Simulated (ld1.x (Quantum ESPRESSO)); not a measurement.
# Dysprosium: generating and testing a PAW potential

Aim: build the potential from the settings below, then test how well it stands in for the atom: other configurations, scattering, ghost states and the plane-wave cutoff that it needs.

The numbers are computed with ld1.x (Quantum ESPRESSO) 7.5 (PBEsol, scalar-relativistic, spin-unpolarised reference atom).

### Step 1. The atom and the settings

The settings as typed:

```
element                 : dysprosium (Dy, Z = 66)
type                    : PAW
frozen core             : [Kr] 4d10
valence charge          : 20
reference configuration : 4f10 5s2 5p6 5d0 6s2 6p0
partial waves           : 5s (bound): rcut 1.75, rcutus 2.00 bohr; 6s (bound): rcut 1.75, rcutus 2.00 bohr; 5p (bound): rcut 2.30, rcutus 2.70 bohr; 6p (bound, empty): rcut 2.30, rcutus 2.70 bohr; 5d (bound, empty): rcut 2.35, rcutus 2.90 bohr; 5d channel at 4.7 Ry: rcut 2.35, rcutus 2.90 bohr; 4f (bound): rcut 0.75, rcutus 0.85 bohr; 4f channel at 4.85 Ry: rcut 0.75, rcutus 0.85 bohr
local potential         : all-electron potential smoothed inside 1.25 bohr (lloc = -2)
core correction         : Bessel-smoothed model core, default radius (core density twice the valence density)
augmentation charge     : GAUSS, radius 0.55 bohr
```

The nodes and maxima of the atom's own shells, from an earlier all-electron run, set the scale for the radii.

All-electron outer shells of the reference configuration (PBEsol, scalar-relativistic, ld1.x):

```tsv
shell	level (eV)	outermost node (bohr)	outermost maximum (bohr)
4p	-291.28	0.28	0.51
4d	-152.89	0.26	0.53
5s	-48.96	0.63	1.16
5p	-25.38	0.67	1.33
6s	-3.76	1.57	3.48
4f	-3.15	–	0.54
5d	-1.19	0.76	2.11
6p	-1.14	1.93	4.76
```

### Step 2. Generating the potential

The input, Dy.in:

```
 &input
   title='Dy', zed=66., rel=1, dft='PBESOL', iswitch=3,
   config='[Xe] 4f10 5d0 6s2 6p0',
   nld=4, rlderiv=3.15, eminld=-6.0, emaxld=5.0, deld=0.02
 /
 &inputp
   pseudotype=3, lpaw=.true., tm=.true., lloc=-2, rcloc=1.25,
   nlcc=.true., new_core_ps=.true.,
   which_augfun='GAUSS', rmatch_augfun=0.55,
   file_pseudopw='Dy.UPF', file_wfcaegen='ae.wfc', file_wfcncgen='nc.wfc', file_beta='beta', file_chi='chi', file_wfcusgen='us.wfc'
 /
8
5S  1  0   2.00   0.00  1.75  2.00  0.0
6S  2  0   2.00   0.00  1.75  2.00  0.0
5P  2  1   6.00   0.00  2.30  2.70  0.0
6P  3  1   0.00   0.00  2.30  2.70  0.0
5D  3  2   0.00   0.00  2.35  2.90  0.0
5D  3  2   0.00   4.70  2.35  2.90  0.0
4F  4  3  10.00   0.00  0.75  0.85  0.0
4F  4  3   0.00   4.85  0.75  0.85  0.0
 &test
   configts(1)='4f10 5s2 5p6 5d0 6s2 6p0'
 /
```

Started as:

```bash
$ ld1.x < Dy.in > Dy.out
```

The output, Dy.out (without the banner and most projector matrices):

```text
     Program LD1 v.7.5
     --------------------------- All-electron run ----------------------------

     Dy
     scalar relativistic calculation

     atomic number is 66.00
     dft =PBESOL   lsd =0 sic =0 latt =0  beta=0.20 tr2=1.0E-14
     Exchange-correlation= PBESOL
                           (   1   4  10   8   0   0   0)
     mesh =1265 r(mesh) = 100.51885 a.u. xmin = -7.00 dx = 0.01250
     1 Ry =  13.60569312 eV, c = 137.03599908

     n l     nl                  e(Ry)          e(Ha)          e(eV)
     1 0     1S 1( 2.00)     -3942.5433     -1971.2716    -53641.0340
     2 0     2S 1( 2.00)      -656.5466      -328.2733     -8932.7717
     2 1     2P 1( 6.00)      -582.5863      -291.2931     -7926.4900
     3 0     3S 1( 2.00)      -146.1239       -73.0620     -1988.1171
     3 1     3P 1( 6.00)      -123.4238       -61.7119     -1679.2666
     4 0     4S 1( 2.00)       -28.8819       -14.4409      -392.9581
     4 1     4P 1( 6.00)       -21.4089       -10.7045      -291.2835
     3 2     3D 1(10.00)       -94.2315       -47.1158     -1282.0850
     5 0     5S 1( 2.00)        -3.5984        -1.7992       -48.9582
     5 1     5P 1( 6.00)        -1.8651        -0.9326       -25.3764
     4 2     4D 1(10.00)       -11.2374        -5.6187      -152.8924
     4 3     4F 1(10.00)        -0.2317        -0.1158        -3.1518
     5 2     5D 1( 0.00)        -0.0874        -0.0437        -1.1885
     6 0     6S 1( 2.00)        -0.2766        -0.1383        -3.7639
     6 1     6P 1( 0.00)        -0.0838        -0.0419        -1.1406

     final scf error:  8.7E-15 reached in  29 iterations

     Etot =  -24306.486801 Ry,  -12153.243401 Ha, -330706.600317 eV

     Ekin =   26224.062674 Ry,   13112.031337 Ha,  356796.549179 eV
     Encl =  -59494.316871 Ry,  -29747.158436 Ha, -809461.417915 eV
     Eh   =    9481.706575 Ry,    4740.853288 Ha,  129005.189943 eV
     Exc  =    -517.939179 Ry,    -258.969589 Ha,   -7046.921523 eV

     normalization and overlap integrals

     s(1S/1S) =  1.000000  <r> =   0.0211  <r2> =    0.0006  r(max) =   0.0134
     s(2S/2S) =  1.000000  <r> =   0.0898  <r2> =    0.0095  r(max) =   0.0760
     s(2P/2P) =  1.000000  <r> =   0.0795  <r2> =    0.0077  r(max) =   0.0614
     s(3S/3S) =  1.000000  <r> =   0.2346  <r2> =    0.0629  r(max) =   0.2145
     s(3P/3P) =  1.000000  <r> =   0.2335  <r2> =    0.0632  r(max) =   0.2118
     s(4S/4S) =  1.000000  <r> =   0.5300  <r2> =    0.3172  r(max) =   0.4955
     s(4P/4P) =  1.000000  <r> =   0.5618  <r2> =    0.3591  r(max) =   0.5145
     s(3D/3D) =  1.000000  <r> =   0.2121  <r2> =    0.0529  r(max) =   0.1734
     s(5S/5S) =  1.000000  <r> =   1.3009  <r2> =    1.9075  r(max) =   1.1593
     s(5P/5P) =  1.000000  <r> =   1.5468  <r2> =    2.7306  r(max) =   1.3302
     s(4D/4D) =  1.000000  <r> =   0.6099  <r2> =    0.4320  r(max) =   0.5341
     s(4F/4F) =  1.000001  <r> =   0.8816  <r2> =    1.0927  r(max) =   0.5408
     s(5D/5D) =  1.000000  <r> =   3.4808  <r2> =   15.6778  r(max) =   2.1124
     s(6S/6S) =  1.000000  <r> =   4.0953  <r2> =   19.1091  r(max) =   3.4828
     s(6P/6P) =  1.000000  <r> =   5.8782  <r2> =   40.0272  r(max) =   4.7605

     ------------------------ End of All-electron run ------------------------

     --------------------- Generating PAW atomic setup --------------------

      Generating local potential from pseudized AE potential:
      Matching radius rcloc =   1.2500
      Enforcing V''(0)=0 (lloc=-2)

      Local pseudo, rcloc= 1.265 Estimated cut-off energy=    19.77 Ry

      Computing core charge for nlcc:

       r > 0.75 : true rho core
      Core charge pseudized with two Bessel functions
      Integrated core pseudo-charge :  27.06
      Wfc-us  5S rcutus= 1.984  Estimated cut-off energy=    13.78 Ry
      Wfc-us  6S rcutus= 1.984  Estimated cut-off energy=    27.31 Ry
      Wfc-us  5P rcutus= 2.679  Estimated cut-off energy=    12.04 Ry
      Wfc-us  6P rcutus= 2.679  Estimated cut-off energy=    22.53 Ry
      Wfc-us  5D rcutus= 2.887  Estimated cut-off energy=    13.52 Ry
      Wfc-us  5D rcutus= 2.887  Estimated cut-off energy=    16.20 Ry
      Wfc-us  4F rcutus= 0.848  Estimated cut-off energy=   216.61 Ry
      Wfc-us  4F rcutus= 0.848  Estimated cut-off energy=   260.95 Ry

     Required augmentation: GAUSS   radius:    0.550000
     Message from routine us2paw:
     GAUSS augmentation functions are ususally harder than BESSEL; use BESSEL instead unless you have discontinuity in local potential

     Estimated PAW energy = -769.124023 Ryd

     The PAW screened D coefficients
    10.44398     3.94366     0.00000     0.00000     0.00000     0.00000
     0.00000     0.00000
     3.94366     1.44440     0.00000     0.00000     0.00000     0.00000
     0.00000     0.00000
     0.00000     0.00000     0.17603     1.08867     0.00000     0.00000
     0.00000     0.00000
     0.00000     0.00000     1.08867     0.72393     0.00000     0.00000
     0.00000     0.00000
     0.00000     0.00000     0.00000     0.00000     0.05675     0.08712
     0.00000     0.00000
     0.00000     0.00000     0.00000     0.00000     0.08712     0.63983
     0.00000     0.00000
     0.00000     0.00000     0.00000     0.00000     0.00000     0.00000
   -11.22384    -6.81754
     0.00000     0.00000     0.00000     0.00000     0.00000     0.00000
    -6.81754    -4.25982

     The PAW descreened D coefficients (US)
    -6.51904    -3.05967     0.00000     0.00000     0.00000     0.00000
     0.00000     0.00000
    -3.05967    -1.38504     0.00000     0.00000     0.00000     0.00000
     0.00000     0.00000
     0.00000     0.00000    10.28834    -3.72261     0.00000     0.00000
     0.00000     0.00000
     0.00000     0.00000    -3.72261    -3.99692     0.00000     0.00000
     0.00000     0.00000
     0.00000     0.00000     0.00000     0.00000     2.41405     4.81329
     0.00000     0.00000
     0.00000     0.00000     0.00000     0.00000     4.81329     3.30381
     0.00000     0.00000
     0.00000     0.00000     0.00000     0.00000     0.00000     0.00000
    -5.40750    -2.56507
     0.00000     0.00000     0.00000     0.00000     0.00000     0.00000
    -2.56507    -0.79366

     ------------------- End of pseudopotential generation -------------------

     [... the all-electron block is printed once more ...]


     Computing logarithmic derivative in   3.13182
     Computing logarithmic derivative in   3.13182
     Computing the partial wave expansion
     R is outside the sphere for l=    0 j= 0.00
     R is outside the sphere for l=    0 j= 0.00
     R is outside the sphere for l=    1 j= 0.00
     R is outside the sphere for l=    1 j= 0.00
     R is outside the sphere for l=    2 j= 0.00
     R is outside the sphere for l=    2 j= 0.00
     R is outside the sphere for l=    3 j= 0.00
     R is outside the sphere for l=    3 j= 0.00

     ---------------------- Testing the pseudopotential ----------------------

     Dy
     scalar relativistic calculation

     atomic number is 66.00   valence charge is 20.00
     dft = SLA  PW   PSX  PSC   lsd =0 sic =0 latt =0  beta=0.20 tr2=1.0E-14
     mesh =1265 r(mesh) = 100.51885 xmin = -7.00 dx = 0.01250

     n l     nl             e AE (Ry)        e PS (Ry)    De AE-PS (Ry)
     4 3     4F   1(10.00)       -0.23166       -0.23162       -0.00004
     1 0     5S   1( 2.00)       -3.59836       -3.59826       -0.00010
     2 1     5P   1( 6.00)       -1.86513       -1.86514        0.00001
     3 2     5D   1( 0.00)       -0.08735       -0.08738        0.00003
     2 0     6S   1( 2.00)       -0.27664       -0.27667        0.00003
     3 1     6P   1( 0.00)       -0.08383       -0.08385        0.00002

     eps = 4.4E-16  iter = 26

     Etot =  -24306.486801 Ry,  -12153.243401 Ha, -330706.600317 eV
     Etotps =  -769.123978 Ry,    -384.561989 Ha,  -10464.464817 eV

     Ekin =     562.728226 Ry,     281.364113 Ha,    7656.307552 eV
     Encl =   -1097.500655 Ry,    -548.750328 Ha,  -14932.257119 eV
     Ehrt =     283.587870 Ry,     141.793935 Ha,    3858.409539 eV
     Ecxc =    -517.939419 Ry,    -258.969709 Ha,   -7046.924788 eV
     (Ecc =    -105.321243 Ry,     -52.660621 Ha,   -1432.968505 eV)

     ---------------------- End of pseudopotential test ----------------------
```

It took 2.5 s on 1 thread of Neoverse-V1, shared host. This counts the later configuration tests of the new file too.

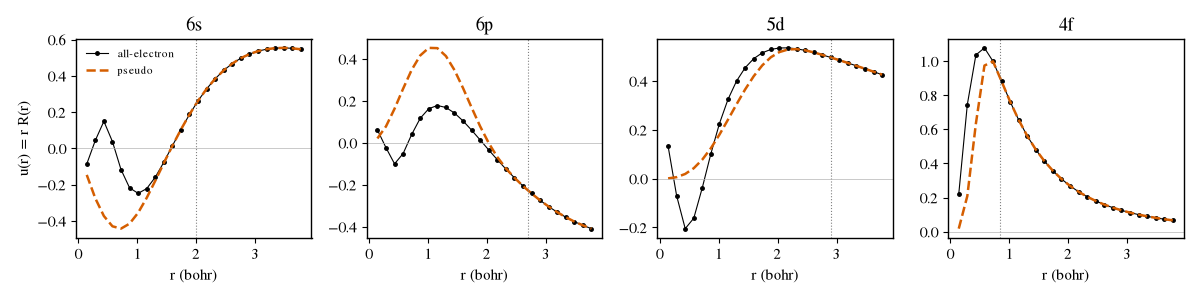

Bound waves of the atom and their pseudo partners (6s, 6p, 5d, 4f), with the matching radii dotted. The curves join 26 sampled radii, too few to resolve the innermost nodes.

### Step 3. Testing the new file in other configurations

The input, Dy.test.in:

```
 &input
   title='Dy', zed=66., rel=1, dft='PBESOL', iswitch=2,
   config='[Xe] 4f10 5d0 6s2 6p0'
 /
 &test
   file_pseudo='Dy.UPF', nconf=8,
   configts(1)='4f10 5s2 5p6 5d0 6s2 6p0',
   configts(2)='4f10 5s2 5p6 5d0 6s1 6p0',
   configts(3)='4f10 5s2 5p6 5d0 6s0 6p0',
   configts(4)='4f9 5s2 5p6 5d0 6s0 6p0',
   configts(5)='4f9 5s2 5p6 5d1 6s2 6p0',
   configts(6)='4f10 5s2 5p6 5d1 6s1 6p0',
   configts(7)='4f11 5s2 5p6 5d0 6s0 6p0',
   configts(8)='4f10 5s2 5p5 5d0 6s2 6p0'
 /
```

Started as:

```bash
$ ld1.x < Dy.test.in > Dy.test.out
```

Dy.test.out, the pseudopotential blocks:

```text
     ---------------------- Testing the pseudopotential ----------------------

     Dy
     scalar relativistic calculation

     atomic number is 66.00   valence charge is 20.00
     dft =SLA  PW   PSX  PSC   lsd =0 sic =0 latt =0  beta=0.20 tr2=1.0E-14
     mesh =1265 r(mesh) = 100.51885 xmin = -7.00 dx = 0.01250

     n l     nl             e AE (Ry)        e PS (Ry)    De AE-PS (Ry)
     4 3     4F   1(10.00)       -0.23166       -0.23162       -0.00004
     1 0     5S   1( 2.00)       -3.59836       -3.59826       -0.00010
     2 1     5P   1( 6.00)       -1.86513       -1.86514        0.00001
     3 2     5D   1( 0.00)       -0.08735       -0.08738        0.00003
     2 0     6S   1( 2.00)       -0.27664       -0.27667        0.00003
     3 1     6P   1( 0.00)       -0.08383       -0.08385        0.00002

     eps = 4.8E-15  iter = 27

     Etot =  -24306.486801 Ry,  -12153.243401 Ha, -330706.600317 eV
     Etotps =  -769.123978 Ry,    -384.561989 Ha,  -10464.464818 eV

     Ekin =     562.728229 Ry,     281.364115 Ha,    7656.307599 eV
     Encl =   -1097.500659 Ry,    -548.750330 Ha,  -14932.257170 eV
     Ehrt =     283.587871 Ry,     141.793935 Ha,    3858.409541 eV
     Ecxc =    -517.939419 Ry,    -258.969709 Ha,   -7046.924789 eV
     (Ecc =    -105.321243 Ry,     -52.660621 Ha,   -1432.968505 eV)

     ---------------------- End of pseudopotential test ----------------------

     ---------------------- Testing the pseudopotential ----------------------

     Dy
     scalar relativistic calculation

     atomic number is 66.00   valence charge is 20.00
     dft =SLA  PW   PSX  PSC   lsd =0 sic =0 latt =0  beta=0.20 tr2=1.0E-14
     mesh =1265 r(mesh) = 100.51885 xmin = -7.00 dx = 0.01250

     n l     nl             e AE (Ry)        e PS (Ry)    De AE-PS (Ry)
     4 3     4F   1(10.00)       -0.70512       -0.69848       -0.00664  !
     1 0     5S   1( 2.00)       -4.07707       -4.07330       -0.00377
     2 1     5P   1( 6.00)       -2.34265       -2.33833       -0.00432
     3 2     5D   1( 0.00)       -0.50555       -0.50401       -0.00154
     2 0     6S   1( 1.00)       -0.64934       -0.64917       -0.00017
     3 1     6P   1( 0.00)       -0.39595       -0.39692        0.00097

     eps = 6.2E-16  iter = 34

     Etot =  -24306.027396 Ry,  -12153.013698 Ha, -330700.349786 eV
     Etotps =  -768.664356 Ry,    -384.332178 Ha,  -10458.211340 eV
     dEtot_ae =       0.459406 Ry
     dEtot_ps =       0.459622 Ry,   Delta E=      -0.000217 Ry

     Ekin =     563.372622 Ry,     281.686311 Ha,    7665.075005 eV
     Encl =   -1088.835782 Ry,    -544.417891 Ha,  -14814.365515 eV
     Ehrt =     274.478916 Ry,     137.239458 Ha,    3734.475899 eV
     Ecxc =    -517.680111 Ry,    -258.840056 Ha,   -7043.396729 eV
     (Ecc =    -105.321243 Ry,     -52.660621 Ha,   -1432.968505 eV)

     ---------------------- End of pseudopotential test ----------------------

     ---------------------- Testing the pseudopotential ----------------------

     Dy
     scalar relativistic calculation

     atomic number is 66.00   valence charge is 20.00
     dft =SLA  PW   PSX  PSC   lsd =0 sic =0 latt =0  beta=0.20 tr2=1.0E-14
     mesh =1265 r(mesh) = 100.51885 xmin = -7.00 dx = 0.01250

     n l     nl             e AE (Ry)        e PS (Ry)    De AE-PS (Ry)
     4 3     4F   1(10.00)       -1.25710       -1.27145        0.01435  !
     1 0     5S   1( 2.00)       -4.63593       -4.64977        0.01384  !
     2 1     5P   1( 6.00)       -2.89718       -2.90710        0.00992  !
     3 2     5D   1( 0.00)       -0.99155       -0.99789        0.00634  !
     2 0     6S   1( 0.00)       -1.05342       -1.05346        0.00004
     3 1     6P   1( 0.00)       -0.73338       -0.74249        0.00910  !

     eps = 4.8E-15  iter = 39

     Etot =  -24305.178124 Ry,  -12152.589062 Ha, -330688.794851 eV
     Etotps =  -767.812493 Ry,    -383.906247 Ha,  -10446.621161 eV
     dEtot_ae =       1.308678 Ry
     dEtot_ps =       1.311485 Ry,   Delta E=      -0.002807 Ry

     Ekin =     558.433687 Ry,     279.216844 Ha,    7597.877381 eV
     Encl =   -1072.780191 Ry,    -536.390096 Ha,  -14595.918072 eV
     Ehrt =     263.886910 Ry,     131.943455 Ha,    3590.364313 eV
     Ecxc =    -517.352899 Ry,    -258.676450 Ha,   -7038.944783 eV
     (Ecc =    -105.321243 Ry,     -52.660621 Ha,   -1432.968505 eV)

     ---------------------- End of pseudopotential test ----------------------
```

5 tests gave no usable energy difference (4f9 5s2 5p6 5d0 6s0 6p0; 4f9 5s2 5p6 5d1 6s2 6p0; 4f10 5s2 5p6 5d1 6s1 6p0; 4f11 5s2 5p6 5d0 6s0 6p0; others); the test run stopped with "negative rho".

The tests as a table, with energies relative to 4f10 5s2 5p6 5d0 6s2 6p0.

```csv
valence configuration,charge,ΔE all-electron (eV),error AE − PS (meV)
4f10 5s2 5p6 5d0 6s1 6p0,+1,6.251,-3.0
4f10 5s2 5p6 5d0 6s0 6p0,+2,17.805,-38
```

### Step 4. Does it scatter like the atom?

Taken from the files of the generation run. The phase is arctan(r·u′/u) with u = r·R, unwrapped, with energies in Ry. A pole is an energy at which the radial function vanishes at the test radius. The pseudo phase is shifted by a multiple of π to meet the all-electron one at the reference energy. Levels narrower than the energy grid can be missing from the poles. Left out: s, p, where the overlap operator is not positive , so their phases aren't trusted. The last column is the largest difference on the grid between −1 and +1 Ry.

| channel | radius (bohr) | reference (Ry) | poles AE | poles PS | window around the reference with phases within 0.05 rad (Ry) | largest difference near zero (rad) |
| --- | --- | --- | --- | --- | --- | --- |
| d | 3.13 | -0.09 | 0.55 | 0.55 | below 2.1 | 0.005 |
| f | 3.13 | -0.23 | -0.21, 3.12 | -0.21, 3.12 | the whole range | 0.000 |

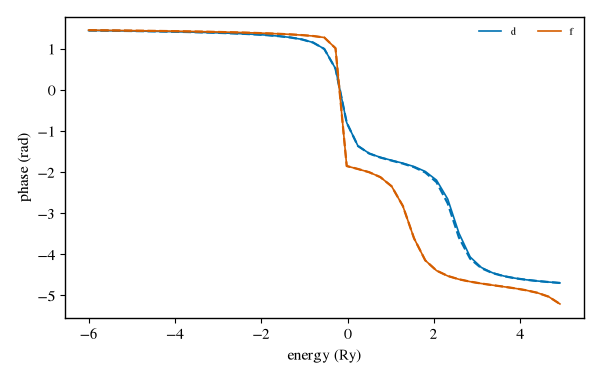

Phases by channel: all-electron solid, pseudo dashed.

### Step 5. Plane-wave convergence, by spherical Bessel functions

A separate test, outside the generator: the pseudo-atom's Hamiltonian at the reference potential is diagonalised in spherical Bessel functions j_l(qr) that vanish at 20 bohr, with q² up to the cutoff.

No cutoffs are read. The overlap operator is not positive in s, p (lowest eigenvalue -3.000), so the test is not defined there. The ghost test is not conclusive.

### Step 6. Results

| quantity | value |
| --- | --- |
| cutoffs | not determined |
| bound ghosts | not determined |
| largest test error (AE − PS) | -38 meV, for 4f10 5s2 5p6 5d0 6s0 6p0 (5 tests unsolved) |
| largest phase difference near zero energy, channels read | 0.005 rad |
| lowest eigenvalue of the overlap (Bessel basis) | -3.000 (s) |

**Reading.** The overlap operator is not positive definite in s, p, so a plane-wave run would break down once the basis is large enough. The worst unpolarised test, 4f10 5s2 5p6 5d0 6s0 6p0, is off by 38 meV on 17.8 eV; by total energies transferability rates as fair where solved. The test run broke off, so later configurations gave nothing; the verdict rests on few tests. No cutoffs are read. Ghosts could not be judged. Near zero energy the phases of the channels with partial waves that could be evaluated agree within 0.005 rad. All of this concerns the isolated atom, not yet a solid.
